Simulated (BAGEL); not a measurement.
# singlet [AsH2]+: levels of theory compared

Aim: a comparison of 6 runs (HF/STO-3G, HF/6-31G*, HF/cc-pVTZ, MRCI(6,6)/6-31G*, CASPT2(6,6)/cc-pVTZ, NEVPT2(6,6)/cc-pVTZ) of singlet [AsH2]+. 

The calculation is run with BAGEL 1.2.2.

7 further runs of the same task are left out: 7 set aside as unsound or not needed.

### 1 The system as given

The species is [AsH2]+ (3 atoms), meant as a singlet with charge +1. SMILES of the parent species: `[AsH2]`. Geometry: relaxed at PBE0-D4/def2-TZVP. That shape belongs to the parent species and isn't relaxed for this state.

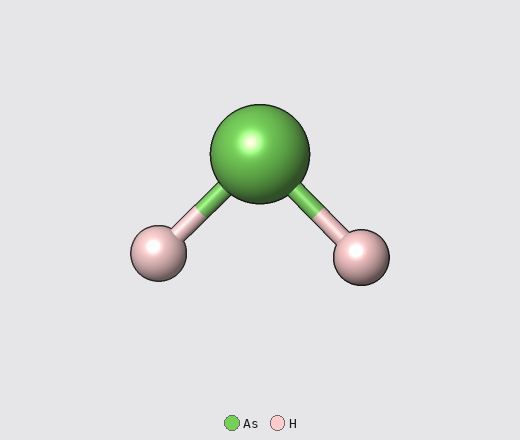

The structure, seen from a chosen angle (arsenic green, hydrogen pink).

### 2 The energy at HF/STO-3G (density fitting with cc-pvqz-jkfit) (run 1)

The input, input.json:

```json
{ "bagel": [

{
  "title": "molecule",
  "basis": "sto-3g",
  "df_basis": "cc-pvqz-jkfit",
  "angstrom": "true",
  "geometry": [
    { "atom": "As", "xyz": [      -0.573310,       0.327430,      -0.274790 ] },
    { "atom": "H", "xyz": [       0.680410,       0.795730,       0.459110 ] },
    { "atom": "H", "xyz": [      -0.107090,      -1.123160,      -0.184320 ] }
  ]
},

{ "title": "hf", "charge": 1 },

{ "title": "print", "file": "orbitals.molden", "orbitals": "true" }

]}
```

Run with:

```console
$ BAGEL_NUM_THREADS=1 BAGEL input.json > input.out
```

The log of the run:

```text
* using 1 threads per process

  ===============================================================
  ===============================================================

  *** Geometry ***

  { "atom" : "As", "xyz" : [     -1.083399,      0.618753,     -0.519278 ] },
  { "atom" : "H", "xyz" : [      1.285789,      1.503712,      0.867592 ] },
  { "atom" : "H", "xyz" : [     -0.202371,     -2.122465,     -0.348314 ] },

  Number of auxiliary basis functions:      320

  Since a DF basis is specified, we compute 2- and 3-index integrals:
    o Being stored without compression. Storage requirement is 0.001 GB

  Number of basis functions:       20
  Number of electrons      :       35

    * METHOD: MOLECULE                             0.07

  *** RHF ***

  === Nuclear Repulsion ===
    23.1255172397

      * DIIS with orbital gradients will be used.

  === RHF iteration (sto-3g) ===
      0      -2210.14376479          0.00511473           0.01
      1      -2210.14899408          0.00061420           0.01
      2      -2210.14907671          0.00014929           0.01
      3      -2210.14908294          0.00001289           0.01
      4      -2210.14908300          0.00000191           0.01
      5      -2210.14908300          0.00000016           0.01
      6      -2210.14908300          0.00000004           0.01
      7      -2210.14908300          0.00000000           0.01
    * SCF iteration converged.

    * Permanent dipole moment:
           (   -0.519565,     0.296733,    -0.249028) a.u.

    * METHOD: HF                                   0.11

    * METHOD: PRINT                                0.00

  ===============================================================
```

Run time: 0.64 s. Hardware: 1 thread of AMD EPYC 7R43 (Zen 3), shared host; peak memory 0.14 GiB.

### 3 A single-point energy at HF/6-31G(d) (density fitting with cc-pvqz-jkfit, spherical functions) (run 2)

The input, hf.json:

```json
{ "bagel" : [

{
  "title" : "molecule",
  "basis" : "6-31gs.json",
  "df_basis" : "cc-pvqz-jkfit",
  "angstrom" : true,
  "geometry" : [
    { "atom" : "As", "xyz" : [      -0.573310,       0.327430,      -0.274790 ] },
    { "atom" : "H", "xyz" : [       0.680410,       0.795730,       0.459110 ] },
    { "atom" : "H", "xyz" : [      -0.107090,      -1.123160,      -0.184320 ] }
  ]
},

{ "title" : "hf", "charge" : 1 },

{ "title" : "print", "file" : "orbitals.molden", "orbitals" : true }

]}
```

The basis set 6-31G* is read from a file made from the Basis Set Exchange's data (not shown).

Run with:

```console
$ BAGEL_NUM_THREADS=1 BAGEL hf.json > hf.out
```

The log of the run:

```text
* using 1 threads per process

  ===============================================================
  ===============================================================

  *** Geometry ***

  { "atom" : "As", "xyz" : [     -1.083399,      0.618753,     -0.519278 ] },
  { "atom" : "H", "xyz" : [      1.285789,      1.503712,      0.867592 ] },
  { "atom" : "H", "xyz" : [     -0.202371,     -2.122465,     -0.348314 ] },

  Number of auxiliary basis functions:      320

  Since a DF basis is specified, we compute 2- and 3-index integrals:
    o Being stored without compression. Storage requirement is 0.003 GB

  Number of basis functions:       36
  Number of electrons      :       35

    * METHOD: MOLECULE                             0.10

  *** RHF ***

  === Nuclear Repulsion ===
    23.1255172397

      * DIIS with orbital gradients will be used.

  === RHF iteration (6-31gs.json) ===
      0      -2234.68384062          0.00974294           0.02
      1      -2234.71164815          0.00233770           0.01
      2      -2234.71284260          0.00053284           0.01
      3      -2234.71288800          0.00021298           0.01
      4      -2234.71289447          0.00004699           0.01
      5      -2234.71289513          0.00000451           0.01
      6      -2234.71289514          0.00000068           0.01
      7      -2234.71289514          0.00000007           0.01
      8      -2234.71289514          0.00000002           0.01
      9      -2234.71289514          0.00000000           0.01
    * SCF iteration converged.

    * Permanent dipole moment:
           (   -0.323749,     0.184896,    -0.155174) a.u.

    * METHOD: HF                                   0.25

    * METHOD: PRINT                                0.01

  ===============================================================
```

It took 0.91 s on 1 thread of AMD EPYC 7R43 (Zen 3), shared host; peak memory 0.14 GiB.

Runs 3 to 5 aren't shown in full; the table further down has their settings and results.

### 4 A single-point energy at NEVPT2(6,6)/cc-pVTZ (density fitting with cc-pvqz-jkfit) (run 6)

The input, job.json:

```json
{ "bagel": [

{
  "title": "molecule",
  "basis": "cc-pvtz.json",
  "df_basis": "cc-pvqz-jkfit",
  "angstrom": true,
  "geometry": [
    { "atom": "As", "xyz": [      -0.573310,       0.327430,      -0.274790 ] },
    { "atom": "H", "xyz": [       0.680410,       0.795730,       0.459110 ] },
    { "atom": "H", "xyz": [      -0.107090,      -1.123160,      -0.184320 ] }
  ]
},

{
  "title": "hf",
  "charge": 1
},

{
  "title": "nevpt2",
  "nstate": 1,
  "nact": 6,
  "nclosed": 14,
  "charge": 1,
  "maxiter": 200,
  "natocc": true,
  "ncore": 9
},

{
  "title": "print",
  "file": "orbitals.molden",
  "orbitals": true
}

]}
```

The basis set cc-pVTZ is read from a file made from the Basis Set Exchange's data (not shown).

Run with:

```console
$ BAGEL_NUM_THREADS=1 BAGEL job.json > job.out
```

The log of the run:

```text
* using 1 threads per process

  ===============================================================
  ===============================================================

  *** Geometry ***

  { "atom" : "As", "xyz" : [     -1.083399,      0.618753,     -0.519278 ] },
  { "atom" : "H", "xyz" : [      1.285789,      1.503712,      0.867592 ] },
  { "atom" : "H", "xyz" : [     -0.202371,     -2.122465,     -0.348314 ] },

  Number of auxiliary basis functions:      320

  Since a DF basis is specified, we compute 2- and 3-index integrals:
    o Being stored without compression. Storage requirement is 0.013 GB

  Number of basis functions:       71
  Number of electrons      :       35

    * METHOD: MOLECULE                             0.14

  *** RHF ***

  === Nuclear Repulsion ===
    23.1255172397

      * DIIS with orbital gradients will be used.

  === RHF iteration (cc-pvtz.json) ===
      0      -2235.01264571          0.01055676           0.03
      1      -2235.05350909          0.00260298           0.03
      2      -2235.05592364          0.00093164           0.02
[... 6 lines of this table left out ...]
      9      -2235.05625121          0.00000001           0.03
    * SCF iteration converged.

    * Permanent dipole moment:
           (   -0.303981,     0.173607,    -0.145699) a.u.

    * METHOD: HF                                   0.43

    * freezing 9 orbitals
  ---------------------------
      CASSCF calculation
  ---------------------------

    * nstate   :      1
    * nclosed  :     14
    * nact     :      6
    * nvirt    :     51
  === CASSCF iteration (cc-pvtz.json) ===

    * Using the second-order algorithm

      0  0     -2235.07413976     1.65e-03      0.02

      1  0     -2235.10612268     1.49e-03      0.17
[... 27 lines of this table left out ...]
     15  0     -2235.11092555     4.81e-09      0.13

    * Second-order optimization converged. *

     guess   0:   closed 111...               open ......

  === FCI iteration ===

      0  0     -2235.05511488     1.20e-02      0.00
      1  0     -2235.10700502     3.86e-03      0.00
      2  0     -2235.11077590     8.05e-04      0.00
[... 10 lines of this table left out ...]
     13  0 *   -2235.11092555     3.74e-11      0.00

     * ci vector, state   0, <S^2> = 0.0000
       222...    -0.9693870069
       22.2..     0.1694770760
       2.2.2.     0.0808420733
       2.2..2     0.0534449683
       22..2.     0.0527936233

  === DF-NEVPT2 calculation ===

    * 3-index integral transformation done
    * assembly done

      NEVPT2 correlation energy:   -0.1329267894      0.08

          (+0)     -0.0418905668
          (+0)'    -0.0071327564
          (+1)     -0.0031906400
          (+1)'    -0.0005759476
          (+2)     -0.0002826902
          (-1)     -0.0161095474
          (-1)'    -0.0246857559
          (-2)     -0.0390588850

      NEVPT2 total energy:       -2235.2438523349

    * METHOD: NEVPT2                               2.92

    * METHOD: PRINT                                0.03

  ===============================================================
```

It took 4.2 s on 1 thread of AMD EPYC 7R43 (Zen 3), shared host; peak memory 0.14 GiB.

### 5 The series

```csv
run,level,iteration cap,active rule,energy (Eh),wall time
1,HF/STO-3G (density fitting with cc-pvqz-jkfit),–,–,-2210.149083,0.64 s
2,"HF/6-31G* (density fitting with cc-pvqz-jkfit, spherical functions)",–,–,-2234.712895,0.91 s
3,HF/cc-pVTZ (density fitting with cc-pvqz-jkfit),–,–,-2235.056251,1.1 s
4,"MRCI(6,6)/6-31G* (density fitting with cc-pvqz-jkfit, spherical functions)",200,valence,-2234.947983,26 s
5,"CASPT2(6,6)/cc-pVTZ (density fitting with cc-pvqz-jkfit)",200,valence,-2235.251007,4.2 s
6,"NEVPT2(6,6)/cc-pVTZ (density fitting with cc-pvqz-jkfit)",200,valence,-2235.243852,4.2 s
```

### 6 What came out

| quantity | value |
| --- | --- |
| run 6: total energy | -2235.24385 Eh |

In words: Below the HF energy at the same shape and in the same basis (cc-pVTZ): CASPT2(6,6) -194.8 mEh; NEVPT2(6,6) -187.6 mEh. Over runs 1, 2, 3 the HOMO–LUMO gap runs from 10.76 eV (HF/cc-pVTZ) to 11.11 eV (HF/STO-3G). In run 1 the basis is minimal, so the values are rough. All runs together took 37 s, the longest 26 s.
